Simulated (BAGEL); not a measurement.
# SiN2H5OF (SMILES N[Si](N)(O)F): B3LYP/6-31G(d) (density fitting with cc-pvqz-jkfit, spherical functions)

What is the energy change on altering one bond length of SiN2H5OF at B3LYP/6-31G* (density fitting with cc-pvqz-jkfit, spherical functions)? 

The results are computed with BAGEL 1.2.2.

## Step 1: The structure to begin with

SiN2H5OF has 10 atoms, charge 0, and is taken as a singlet. SMILES: `N[Si](N)(O)F`. The coordinates come from a PBE0-D4/def2-TZVP relaxation. This is one conformer, not always the lowest.

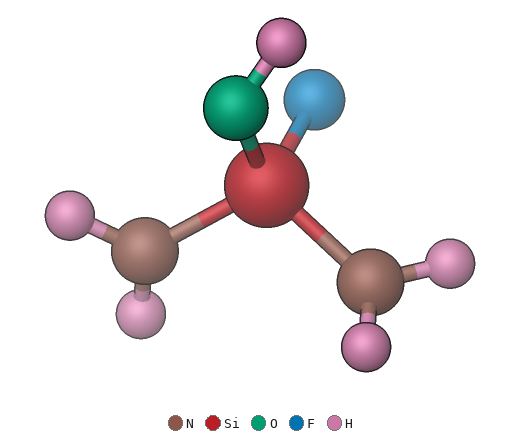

Viewed from a chosen angle; nitrogen brown, silicon red, oxygen teal, fluorine blue, hydrogen pink.

## Step 2: The energy at B3LYP/6-31G(d) (density fitting with cc-pvqz-jkfit, spherical functions)

Contents of input.json:

```json
{ "bagel" : [

{
  "title" : "molecule",
  "basis" : "6-31gs.json",
  "df_basis" : "cc-pvqz-jkfit",
  "angstrom" : true,
  "geometry" : [
    { "atom" : "N", "xyz" : [      -0.415800,       1.495400,      -0.024800 ] },
    { "atom" : "Si", "xyz" : [       0.063400,      -0.096400,      -0.298300 ] },
    { "atom" : "N", "xyz" : [      -0.488700,      -1.065100,       0.977800 ] },
    { "atom" : "O", "xyz" : [       1.671000,       0.022600,      -0.585100 ] },
    { "atom" : "F", "xyz" : [      -0.553900,      -0.827100,      -1.586600 ] },
    { "atom" : "H", "xyz" : [      -1.328300,       1.723100,       0.327300 ] },
    { "atom" : "H", "xyz" : [       0.046600,       2.272000,      -0.464100 ] },
    { "atom" : "H", "xyz" : [      -0.741200,      -2.027100,       0.831100 ] },
    { "atom" : "H", "xyz" : [      -0.238900,      -0.873700,       1.932500 ] },
    { "atom" : "H", "xyz" : [       2.068800,      -0.674900,      -1.106900 ] }
  ]
},

{
  "title" : "ks",
  "xc_func" : "b3lyp"
},

{
  "title" : "print",
  "file" : "orbitals.molden",
  "orbitals" : true
}

]}
```

The basis set 6-31G* is read from a file made from the Basis Set Exchange's data (not shown).

Started as:

```console
BAGEL_NUM_THREADS=1 BAGEL input.json > input.out
```

What it wrote:

```text
* using 1 threads per process

  ===============================================================
  ===============================================================

  *** Geometry ***

  { "atom" : "N", "xyz" : [     -0.785748,      2.825896,     -0.046865 ] },
  { "atom" : "Si", "xyz" : [      0.119809,     -0.182170,     -0.563705 ] },
  { "atom" : "N", "xyz" : [     -0.923509,     -2.012747,      1.847774 ] },
  { "atom" : "O", "xyz" : [      3.157732,      0.042708,     -1.105679 ] },
  { "atom" : "F", "xyz" : [     -1.046719,     -1.562992,     -2.998239 ] },
  { "atom" : "H", "xyz" : [     -2.510123,      3.256187,      0.618507 ] },
  { "atom" : "H", "xyz" : [      0.088061,      4.293458,     -0.877022 ] },
  { "atom" : "H", "xyz" : [     -1.400665,     -3.830664,      1.570551 ] },
  { "atom" : "H", "xyz" : [     -0.451456,     -1.651054,      3.651896 ] },
  { "atom" : "H", "xyz" : [      3.909465,     -1.275376,     -2.091738 ] },

  Number of auxiliary basis functions:      827

  Since a DF basis is specified, we compute 2- and 3-index integrals:
    o Being stored without compression. Storage requirement is 0.047 GB

  Number of basis functions:       84
  Number of electrons      :       50

    * METHOD: MOLECULE                             1.02

  *** Kohn-Sham DFT ***

    * Removing 19597 points whose weight is below 1.00e-10
    * Grid points: 129463

  === Nuclear Repulsion ===
   266.0847175241

       - DIIS with orbital gradients will be used.

  === KS iteration (b3lyp / 6-31gs.json) ===
      0       -528.17099071          0.12961303           1.06
      1       -431.51851965          0.21089878           0.92
      2       -503.87706021          0.17361256           0.89
      3       -559.25483161          0.14329733           0.80
      4       -570.44321023          0.09163766           0.79
      5       -576.79827460          0.02622778           0.86
      6       -576.79764509          0.02863258           0.87
      7       -577.18623870          0.00952125           0.82
      8       -577.22152007          0.00429332           0.77
      9       -577.22606557          0.00334132           0.84
     10       -577.23127094          0.00015609           0.82
     11       -577.23127464          0.00013566           0.87
     12       -577.23128315          0.00003899           0.79
     13       -577.23128387          0.00001054           0.88
     14       -577.23128390          0.00000661           0.86
     15       -577.23128392          0.00000076           0.79
     16       -577.23128392          0.00000045           0.79
     17       -577.23128392          0.00000008           0.94
     18       -577.23128392          0.00000004           0.93
     19       -577.23128392          0.00000002           0.93
     20       -577.23128392          0.00000000           0.89
    * SCF iteration converged.

    * Permanent dipole moment:
           (    0.011482,     0.160343,    -0.397204) a.u.

    * METHOD: KS                                  19.50

    * METHOD: PRINT                                0.04

  ===============================================================
```

Run time: 21 s. Hardware: 1 thread of AMD EPYC 7R43 (Zen 3), shared host; peak memory 0.54 GiB.

## Step 3: The distorted shape at the same level

Contents of input.json:

```json
{ "bagel": [

{
  "title": "molecule",
  "basis": "6-31gs.json",
  "df_basis": "cc-pvqz-jkfit",
  "angstrom": true,
  "geometry": [
    { "atom": "N", "xyz": [      -0.893180,       2.332434,       0.601386 ] },
    { "atom": "Si", "xyz": [      -0.413980,       0.740634,       0.327886 ] },
    { "atom": "N", "xyz": [      -0.966080,      -0.228066,       1.603986 ] },
    { "atom": "O", "xyz": [       1.193620,       0.859634,       0.041086 ] },
    { "atom": "F", "xyz": [      -1.031280,       0.009934,      -0.960414 ] },
    { "atom": "H", "xyz": [      -1.805680,       2.560134,       0.953486 ] },
    { "atom": "H", "xyz": [      -0.430780,       3.109034,       0.162086 ] },
    { "atom": "H", "xyz": [      -1.218580,      -1.190066,       1.457286 ] },
    { "atom": "H", "xyz": [      -0.716280,      -0.036666,       2.558686 ] },
    { "atom": "H", "xyz": [       2.068800,      -0.674900,      -1.106900 ] }
  ]
},

{
  "title": "ks",
  "xc_func": "b3lyp"
},

{
  "title": "print",
  "file": "orbitals.molden",
  "orbitals": true
}

]}
```

The basis set 6-31G* is read from a file made from the Basis Set Exchange's data (not shown).

Started as:

```console
BAGEL_NUM_THREADS=1 BAGEL input.json > input.out
```

What it wrote:

```text
* using 1 threads per process

  ===============================================================
  ===============================================================

  *** Geometry ***

  { "atom" : "N", "xyz" : [     -1.687866,      4.407661,      1.136455 ] },
  { "atom" : "Si", "xyz" : [     -0.782309,      1.399595,      0.619615 ] },
  { "atom" : "N", "xyz" : [     -1.825627,     -0.430982,      3.031094 ] },
  { "atom" : "O", "xyz" : [      2.255615,      1.624473,      0.077641 ] },
  { "atom" : "F", "xyz" : [     -1.948837,      0.018773,     -1.814919 ] },
  { "atom" : "H", "xyz" : [     -3.412241,      4.837952,      1.801827 ] },
  { "atom" : "H", "xyz" : [     -0.814056,      5.875223,      0.306298 ] },
  { "atom" : "H", "xyz" : [     -2.302782,     -2.248899,      2.753871 ] },
  { "atom" : "H", "xyz" : [     -1.353573,     -0.069289,      4.835216 ] },
  { "atom" : "H", "xyz" : [      3.909465,     -1.275376,     -2.091738 ] },

  Number of auxiliary basis functions:      827

  Since a DF basis is specified, we compute 2- and 3-index integrals:
    o Being stored without compression. Storage requirement is 0.047 GB

  Number of basis functions:       84
  Number of electrons      :       50

    * METHOD: MOLECULE                             1.16

  *** Kohn-Sham DFT ***

    * Removing 18652 points whose weight is below 1.00e-10
    * Grid points: 130408

  === Nuclear Repulsion ===
   261.8324616355

       - DIIS with orbital gradients will be used.

  === KS iteration (b3lyp / 6-31gs.json) ===
      0       -527.98443282          0.12604275           0.97
      1       -438.40743094          0.20834652           0.84
      2       -503.47057107          0.16855350           0.88
      3       -555.83739248          0.15621469           0.85
      4       -572.07839548          0.07826147           0.96
      5       -576.38627517          0.02820875           0.93
      6       -575.12031401          0.04452588           0.90
      7       -576.76601364          0.02242155           0.92
      8       -576.88110042          0.01366446           0.76
      9       -576.99934520          0.00871570           0.76
     10       -577.03023452          0.00405201           0.79
     11       -577.03598489          0.00238663           0.83
     12       -577.03882559          0.00054756           0.80
     13       -577.03890096          0.00041111           0.84
     14       -577.03900246          0.00012560           0.82
     15       -577.03900752          0.00008481           0.81
     16       -577.03901171          0.00001213           0.81
     17       -577.03901220          0.00001172           0.82
     18       -577.03901224          0.00001150           0.80
     19       -577.03901234          0.00000552           0.82
     20       -577.03901238          0.00000382           0.81
     21       -577.03901240          0.00000086           0.80
     22       -577.03901240          0.00000067           0.80
     23       -577.03901240          0.00000020           0.90
     24       -577.03901240          0.00000012           0.88
     25       -577.03901240          0.00000012           0.79
     26       -577.03901240          0.00000006           0.80
     27       -577.03901240          0.00000003           0.81
     28       -577.03901240          0.00000003           0.81
     29       -577.03901240          0.00000001           0.78
     30       -577.03901240          0.00000001           0.77
    * SCF iteration converged.

    * Permanent dipole moment:
           (    0.137140,     0.095517,    -0.401740) a.u.

    * METHOD: KS                                  27.10

    * METHOD: PRINT                                0.04

  ===============================================================
```

It took 29 s on 1 thread of AMD EPYC 7R43 (Zen 3), shared host; peak memory 0.55 GiB.

## Step 4: Outcome

At B3LYP/6-31G* (density fitting with cc-pvqz-jkfit, spherical functions):

| quantity | value |
| --- | --- |
| first shape: total energy | -577.23128 Eh |
| first shape: dipole moment | 1.09 D |
| first shape: HOMO energy | -6.96 eV |
| first shape: LUMO energy | 1.44 eV |
| first shape: HOMO–LUMO gap | 8.40 eV |
| distorted shape: total energy | -577.03901 Eh |
| distorted shape: dipole moment | 1.11 D |
| distorted shape: HOMO energy | -6.87 eV |
| distorted shape: LUMO energy | -4.99 eV |
| distorted shape: HOMO–LUMO gap | 1.87 eV |
| energy change with the O4–H10 bond stretched from 0.958 to 2.107 Å | 5.232 eV |

In words: One bond (distorted shape) is far stretched, which a spin-restricted single reference describes badly; a broken-symmetry solution may lie lower. With the O4–H10 bond stretched from 0.958 to 2.107 Å the energy rises by 5.23 eV (505 kJ/mol). The first shape isn't relaxed at this level, so the change isn't measured from a minimum. A restricted reference can't describe the breaking bond well at this length.
